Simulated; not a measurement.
## Geometry relaxation of Rh (part 1 of 2)

- system: Rh (P6₃/mmc, 2 atoms in the cell)
- method: DFT, LDA, PAW with the program's default frozen-core files, scalar-relativistic, no spin polarisation

Its volume is 0.58 times that of the source entry. It belongs to a series of runs on one base structure; here: shape and atoms relaxed at 0.58 of the volume. Figures and captions count atoms from 1; the log counts them from 0 in places.

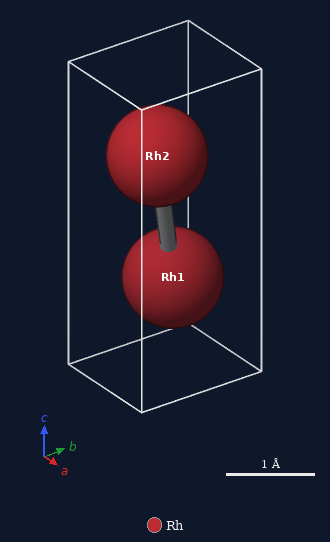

*The starting structure (ball-and-stick view of the cell of the calculation, seen slightly off an axis; atoms are numbered from 1 in the order of the input). An atom can appear more than once, as a periodic image.*

Near neighbours in the periodic cell (some may lie outside the picture): Rh has 12 Rh at 2.21 to 2.23 Å.

### Input
```yaml
crystal:
  lattice:
    - [2.2263265888, 0.0, 0.0]
    - [-1.1131632944, 1.9280553831, 0.0]
    - [0.0, 0.0, 3.5887808105]
  atoms:
    - { symbol: Rh, position: [0.3333333333, 0.6666666667, 0.25] }
    - { symbol: Rh, position: [0.6666666667, 0.3333333333, 0.75] }
kpoints:
  mp_grid: { grid: [16, 16, 9] }
scf:
  occupations: { method: fermi_dirac, width: 0.08 }
hamiltonian:
  xc: lda
  pseudopotentials: { kind: paw }
output:
  forces: true
  stress: true
  write_density: true
  write_potential: true
  elf: true
  volumetric_format: npy
relax:
  f_tol: 0.005
  max_steps: 30
  cell: { stress_tol: 0.38, fix: [volume] }
```

Launched with:
```bash
dft run input.yaml --threads 1 --pin off --max-ram 2048MiB --backend cpu --events-out ev --progress --plain --runs-dir out
```

### What the program printed
```
Engine: dft, aarch64-unknown-linux-gnu
Pseudopotentials: kind: paw
Pseudopotential: Rh, paw, valence charge 17, recommended cutoff 420 eV (normal), Rh.paw
Functional definition: SPW92
  exchange = slater_x
  correlation = pw_c
Crystal: 2 atoms, lattice volume = 15.405 Å³
Basis set: ecut = 420 eV, 311 PW (Γ)
Bands: 21, of which v1, the nominal top of the filled ones, is band 17 counted from 1 (16 counted from 0)
Symmetry: 24 space group operations
Space group: P63/mmc (ITA 194), of the structure as read, at distance tolerance 2.5e-5 Å
k-points: 150 of 2304
Non-local potential: Rh, projectors of the file, l = 0: 3, l = 1: 2, l = 2: 2, l = 3: 1
PAW form: soft (Blöchl's): semilocal exchange-correlation on the pseudo side does not see the compensation charge
PAW frozen core: Rh, regenerated for the run's functional, and the local potential with it (the file was generated under x = pbe(κ = 0.804, μ = 0.2195149727645171), c = pbe(β = 0.06672455060314922))
PAW one-centre angular grid: Rh, 590 points (default); XC on 64 Gauss nodes
Initial density: superposition of atomic densities (neutral atoms: chi_scale 0, normalization atom), corrected by the library's trained network
Initial wavefunctions: pseudopotential atomic-orbital guess
Functional: x = slater, c = lda
SCF iter   1: F=—  HF=-12544.082577 eV  |F-HF|=—  |Δ(HF+E_count)|=         —  Δρ=4.68e-2  dr2=1.16e-1  ethr=1.77e-3  ⟨swp⟩=5.5  Hψ=14405  notcnv=0
preconditioner: auto → none  [metal: Δε(μ)=0.034 eV  Ē_g=14.315 eV  σ=0.080 eV  W_gap=0.10  n_scr=2 (ndim 8)  ℏωp=40.1 eV  f_vac=0.000  D(μ)=1.12/eV (n_scr^D=10)  sad-step TF]
SCF iter   2: F=—  HF=-12544.045941 eV  |F-HF|=—  |Δ(HF+E_count)|=   3.66e-2  Δρ=2.36e-2  dr2=3.01e-2  ethr=3.40e-4  ⟨swp⟩=2.2  Hψ=5251  notcnv=0
SCF iter   3: F=—  HF=-12544.042587 eV  |F-HF|=—  |Δ(HF+E_count)|=   3.35e-3  Δρ=2.24e-3  dr2=1.76e-4  ethr=8.86e-5  ⟨swp⟩=2.9  Hψ=6218  notcnv=0
SCF iter   4: F=—  HF=-12544.042788 eV  |F-HF|=—  |Δ(HF+E_count)|=   2.01e-4  Δρ=6.46e-4  dr2=3.62e-5  ethr=5.19e-7  ⟨swp⟩=2.0  Hψ=5712  notcnv=0
SCF iter   5: F=—  HF=-12544.042786 eV  |F-HF|=—  |Δ(HF+E_count)|=   1.82e-6  Δρ=8.15e-5  dr2=2.16e-7  ethr=1.07e-7  ⟨swp⟩=2.0  Hψ=5152  notcnv=0
SCF iter   6: F=-12544.042786 eV  HF=-12544.042786 eV  |F-HF|=3.69e-9  |Δ(HF+E_count)|=   2.96e-8  Δρ=1.02e-5  dr2=5.75e-9  ethr=2.94e-10  ⟨swp⟩=9.5  Hψ=20835  notcnv=0
SCF 1 converged in 6 iterations: F = -12544.042786 eV  dr2 = 5.75e-9
  greatest PAW one-centre occupation: 1.002 electrons in one spin orbital (limit 2), on the Rh atom at site 1 (counted from 0), in its partial waves of l = 1
relax step   1: F+E_penalty+E_count = -12544.04278621 eV  Δ(F+E_penalty+E_count) = +0.000e0 eV  max|allowed force component| = 1.735e-17 eV/Å  Δτ_max = 0.0000 Å  P = +632.770 GPa  Ω = 15.405 Å³  fix = [volume]  reactions: volume +632.770 GPa  (6 SCF iters, dr2 threshold 1.00e-7 eV, accepted)
Basis set: ecut = 420 eV, 313 PW (Γ)
Initial density: handed on by an earlier stage of this run
Initial wavefunctions: those handed on with the density
iter 1 solved again at ethr=4.46e-7 eV; its pass at ethr=3.10e-3 eV (dr2=1.52e-4 eV) is discarded
SCF iter   1: F=—  HF=-12544.049972 eV  |F-HF|=—  |Δ(HF+E_count)|=         —  Δρ=2.29e-3  dr2=1.49e-4  ethr=4.46e-7  ⟨swp⟩=2.2  Hψ=18726  notcnv=0
preconditioner: auto → none  [metal: Δε(μ)=0.026 eV  Ē_g=14.286 eV  σ=0.080 eV  W_gap=0.08  n_scr=2 (ndim 8)  ℏωp=40.1 eV  f_vac=0.000  D(μ)=1.29/eV (n_scr^D=22)]
SCF iter   2: F=—  HF=-12544.049923 eV  |F-HF|=—  |Δ(HF+E_count)|=   4.94e-5  Δρ=8.95e-4  dr2=1.67e-5  ethr=4.38e-7  ⟨swp⟩=1.8  Hψ=4820  notcnv=0
SCF iter   3: F=—  HF=-12544.049919 eV  |F-HF|=—  |Δ(HF+E_count)|=   3.97e-6  Δρ=1.39e-4  dr2=3.09e-7  ethr=4.91e-8  ⟨swp⟩=2.1  Hψ=5692  notcnv=0
iter 4 did not close the SCF: its close was put off for the readings that it lacked (scf_convergence_deferred on its scf_iter line)
SCF iter   4: F=-12544.049919 eV  HF=-12544.049919 eV  |F-HF|=4.33e-10  |Δ(HF+E_count)|=   2.85e-8  Δρ=5.49e-6  dr2=6.12e-10  ethr=9.09e-10  ⟨swp⟩=1.4  Hψ=3314  notcnv=0
iter 5 did not close the SCF: its close was put off for the readings that it lacked (scf_convergence_deferred on its scf_iter line)
SCF iter   5: F=-12544.049919 eV  HF=-12544.049919 eV  |F-HF|=3.64e-12  |Δ(HF+E_count)|=  5.37e-10  Δρ=8.04e-7  dr2=1.89e-11  ethr=1.80e-12  ⟨swp⟩=2.5  Hψ=5886  notcnv=0
SCF iter   6: F=-12544.049919 eV  HF=-12544.049919 eV  |F-HF|=0.00e0  |Δ(HF+E_count)|=  1.82e-12  Δρ=1.08e-7  dr2=5.65e-13  ethr=1.00e-12  ⟨swp⟩=5.4  Hψ=14891  notcnv=0
SCF 2 converged in 6 iterations: F = -12544.049919 eV  dr2 = 5.65e-13
relax step   2: F+E_penalty+E_count = -12544.04991873 eV  Δ(F+E_penalty+E_count) = -7.133e-3 eV  max|allowed force component| = 9.252e-18 eV/Å  Δτ_max = 0.0000 Å  P = +632.309 GPa  Ω = 15.405 Å³  energy of the carried Pulay correction = +6.557e-6 eV  fix = [volume]  reactions: volume +632.309 GPa  (6 SCF iters, dr2 threshold 2.00e-7 eV, accepted)
iter 1 solved again at ethr=7.04e-10 eV; its pass at ethr=3.10e-3 eV (dr2=2.39e-7 eV) is discarded
SCF iter   1: F=—  HF=-12544.049925 eV  |F-HF|=—  |Δ(HF+E_count)|=         —  Δρ=7.10e-5  dr2=1.42e-7  ethr=7.04e-10  ⟨swp⟩=3.0  Hψ=17270  notcnv=0
preconditioner: auto → none  [metal: Δε(μ)=0.019 eV  Ē_g=14.286 eV  σ=0.080 eV  W_gap=0.06  n_scr=2 (ndim 8)  ℏωp=40.1 eV  f_vac=0.000  D(μ)=1.28/eV (n_scr^D=22)]
iter 2 did not close the SCF: its close was put off for the readings that it lacked (scf_convergence_deferred on its scf_iter line)
SCF iter   2: F=-12544.049925 eV  HF=-12544.049925 eV  |F-HF|=5.60e-9  |Δ(HF+E_count)|=   4.63e-8  Δρ=2.78e-5  dr2=1.61e-8  ethr=4.18e-10  ⟨swp⟩=1.9  Hψ=4617  notcnv=0
iter 3 did not close the SCF: its close was put off for the readings that it lacked (scf_convergence_deferred on its scf_iter line)
SCF iter   3: F=-12544.049925 eV  HF=-12544.049925 eV  |F-HF|=1.46e-11  |Δ(HF+E_count)|=   3.80e-9  Δρ=4.22e-6  dr2=2.92e-10  ethr=4.73e-11  ⟨swp⟩=2.1  Hψ=5701  notcnv=0
iter 4 did not close the SCF: its close was put off for the readings that it lacked (scf_convergence_deferred on its scf_iter line)
SCF iter   4: F=-12544.049925 eV  HF=-12544.049925 eV  |F-HF|=1.82e-12  |Δ(HF+E_count)|=  1.82e-11  Δρ=2.65e-7  dr2=4.38e-12  ethr=1.00e-12  ⟨swp⟩=1.6  Hψ=3539  notcnv=0
iter 5 did not close the SCF: its close was put off for the readings that it lacked (scf_convergence_deferred on its scf_iter line)
SCF iter   5: F=-12544.049925 eV  HF=-12544.049925 eV  |F-HF|=0.00e0  |Δ(HF+E_count)|=  3.64e-12  Δρ=6.61e-8  dr2=2.46e-13  ethr=1.00e-12  ⟨swp⟩=1.0  Hψ=3150  notcnv=0
SCF iter   6: F=-12544.049925 eV  HF=-12544.049925 eV  |F-HF|=1.82e-12  |Δ(HF+E_count)|=  1.82e-12  Δρ=1.64e-8  dr2=8.44e-15  ethr=1.00e-12  ⟨swp⟩=4.3  Hψ=12572  notcnv=0
SCF 3 converged in 6 iterations: F = -12544.049925 eV  dr2 = 8.44e-15
relax step   3: F+E_penalty+E_count = -12544.04992538 eV  Δ(F+E_penalty+E_count) = -6.654e-6 eV  max|allowed force component| = 2.602e-17 eV/Å  Δτ_max = 0.0000 Å  P = +632.319 GPa  Ω = 15.405 Å³  energy of the carried Pulay correction = +6.360e-6 eV  fix = [volume]  reactions: volume +632.319 GPa  (6 SCF iters, dr2 threshold 2.00e-7 eV, accepted)
Initial wavefunctions: pseudopotential atomic-orbital guess (no wavefunctions were taken with the density)
iter 1 solved again at ethr=1.98e-8 eV; its pass at ethr=3.10e-3 eV (dr2=6.73e-6 eV) is discarded
SCF iter   1: F=—  HF=-12544.049935 eV  |F-HF|=—  |Δ(HF+E_count)|=         —  Δρ=3.54e-4  dr2=4.03e-7  ethr=1.98e-8  ⟨swp⟩=4.3  Hψ=24542  notcnv=0
SCF iter   2: F=—  HF=-12544.049937 eV  |F-HF|=—  |Δ(HF+E_count)|=   1.38e-6  Δρ=1.77e-4  dr2=1.01e-7  ethr=1.19e-9  ⟨swp⟩=1.7  Hψ=3465  notcnv=0
iter 3 did not close the SCF: its close was put off for the readings that it lacked (scf_convergence_deferred on its scf_iter line)
SCF iter   3: F=-12544.049938 eV  HF=-12544.049938 eV  |F-HF|=4.73e-11  |Δ(HF+E_count)|=   9.22e-7  Δρ=9.52e-7  dr2=7.67e-11  ethr=2.96e-10  ⟨swp⟩=1.2  Hψ=3181  notcnv=0
iter 4 did not close the SCF: its close was put off for the readings that it lacked (scf_convergence_deferred on its scf_iter line)
SCF iter   4: F=-12544.049938 eV  HF=-12544.049938 eV  |F-HF|=3.64e-12  |Δ(HF+E_count)|=  1.96e-10  Δρ=2.96e-7  dr2=3.04e-12  ethr=1.00e-12  ⟨swp⟩=2.2  Hψ=4675  notcnv=0
iter 5 did not close the SCF: its close was put off for the readings that it lacked (scf_convergence_deferred on its scf_iter line)
SCF iter   5: F=-12544.049938 eV  HF=-12544.049938 eV  |F-HF|=3.64e-12  |Δ(HF+E_count)|=  7.28e-12  Δρ=7.23e-8  dr2=1.44e-13  ethr=1.00e-12  ⟨swp⟩=1.0  Hψ=3150  notcnv=0
iter 6 did not close the SCF: its close was put off for the readings that it lacked (scf_convergence_deferred on its scf_iter line)
SCF iter   6: F=-12544.049938 eV  HF=-12544.049938 eV  |F-HF|=3.64e-12  |Δ(HF+E_count)|=  3.64e-12  Δρ=4.07e-9  dr2=1.20e-15  ethr=1.00e-12  ⟨swp⟩=1.0  Hψ=3150  notcnv=0
SCF iter   7: F=-12544.049938 eV  HF=-12544.049938 eV  |F-HF|=0.00e0  |Δ(HF+E_count)|=  3.64e-12  Δρ=2.80e-9  dr2=7.56e-16  ethr=1.00e-12  ⟨swp⟩=3.9  Hψ=11849  notcnv=0
SCF 4 converged in 7 iterations: F = -12544.049938 eV  dr2 = 7.56e-16
relax step   4: F+E_penalty+E_count = -12544.04993757 eV  Δ(F+E_penalty+E_count) = -1.218e-5 eV  max|allowed force component| = 2.891e-17 eV/Å  Δτ_max = 0.0000 Å  P = +632.315 GPa  Ω = 15.405 Å³  fix = [volume]  reactions: volume +632.315 GPa  stress off target by 2.73e-2 GPa on what of the cell is left free  SCF on the basis re-selected at this cell (its energy is not comparable with the rows above)  (7 SCF iters)
```

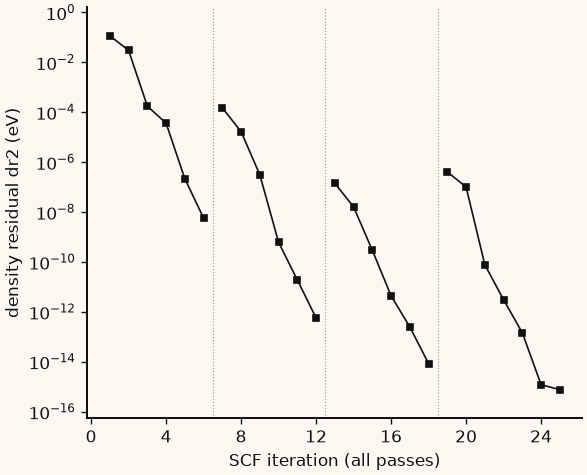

*Convergence of the self-consistent field: density residual dr2 against the SCF iteration. The dotted lines part the SCF passes of the relaxation: geometry steps, rejected trials and re-solves on a re-selected basis.*

The passes take 6, 6, 6 and 7 iterations.

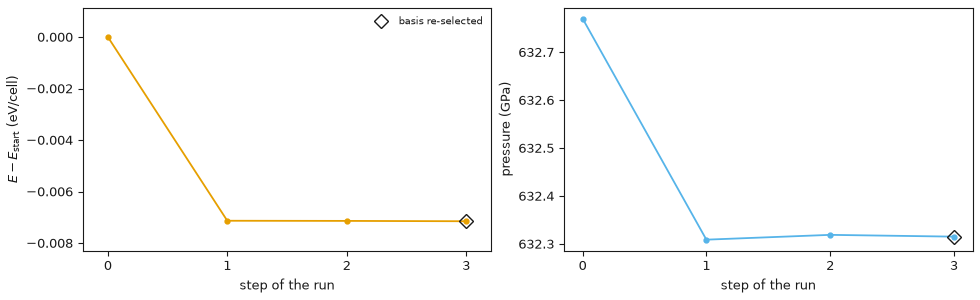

*Progress of the relaxation, step by step (the first geometry is step 0 here and step 1 in the log).*

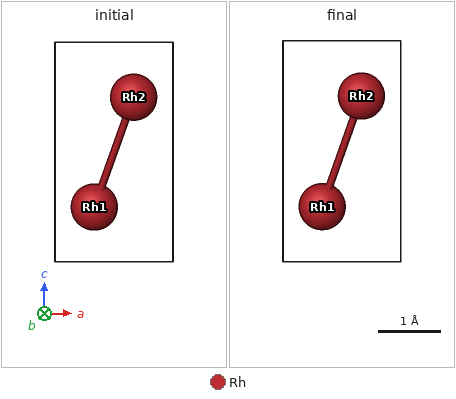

*Before (left) and after (right) the relaxation, at one scale (ball-and-stick view of the cell of the calculation, along the b axis).*

No atom moves by more than 0.005 Å relative to the cell. The drawn cell changes at constant volume: a = b 2.226 → 2.219 Å (−0.3 %), c 3.589 → 3.614 Å (+0.7 %). Among the contacts that change: Rh1–Rh1 2.226 → 2.219 Å, Rh1–Rh2 2.207 → 2.215 Å. The space group stays P6_3/mmc (No. 194). The energy falls by 7.1 meV per cell of the calculation in 2 geometry steps. All forces vanish by symmetry, so only the cell relaxes. The pressure goes from 632.77 to 632.32 GPa. A last SCF at the same geometry on a re-selected plane-wave basis shifts the energy by next to nothing (0.0 meV per cell of the calculation). (Atoms are counted from 1 in the order of the input.)

Timing: the run behind this (2 atoms in its input) took 13 s on one thread of Arm Neoverse V1, with a peak memory of 0.32 GiB. The host was shared with other jobs. The program was a development build.
